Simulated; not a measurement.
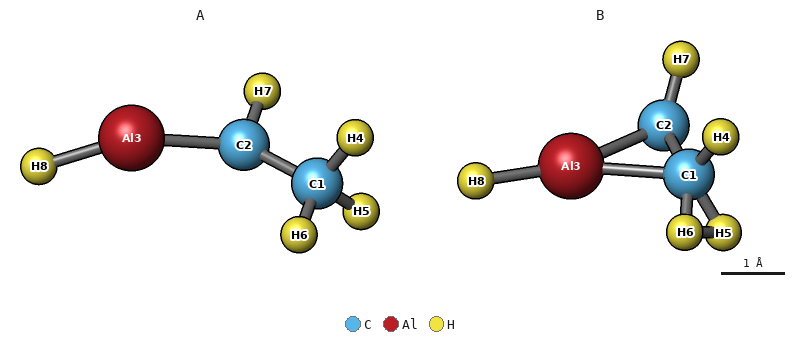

Two geometries of C₂H₅Al, drawn at one scale. One is the start of a relaxation, the other its converged end. A ball-and-stick model, seen from a free direction.

The calculation used RKS PBE-D4/def2-SVP. (force threshold 0.03 eV/Å; at most 250 steps)

**Which geometry has the lower energy?**

Structure A is the relaxed one. The energy falls by 4.071 eV in 13 accepted moves (14 points after the start). Largest force component: 5.1 eV/Å at the start, 0.021 eV/Å at the end. The line search rejected the trial step at point 10 of the run, counted from 0. H8 moves most after the best rigid fit: 0.90 Å. Largest moves by element: H 0.90 Å, C 0.82 Å, Al 0.78 Å. Among the contacts that change: C1–Al3 1.905 → 3.064 Å, Al3–H6 2.252 → 3.244 Å, H5–H6 0.925 → 1.784 Å, C1–C2 1.585 → 1.506 Å. Bonds break, among them: C1–Al3 (1.91 → 3.06 Å). Bond angles that change, for instance: C1–C2–Al3 65.4° → 132.3°, H5–C1–H6 51.0° → 106.7°, C2–C1–H6 145.4° → 113.4°.

The run behind this (8 atoms in its input) took 14 s of wall time on 2 threads of Intel Xeon 6975P-C. Command: `dft run in.yaml --threads 2 --pin off --events-out ev --progress --plain --max-ram 4352MiB`. The host was shared with other jobs. The program was a development build.
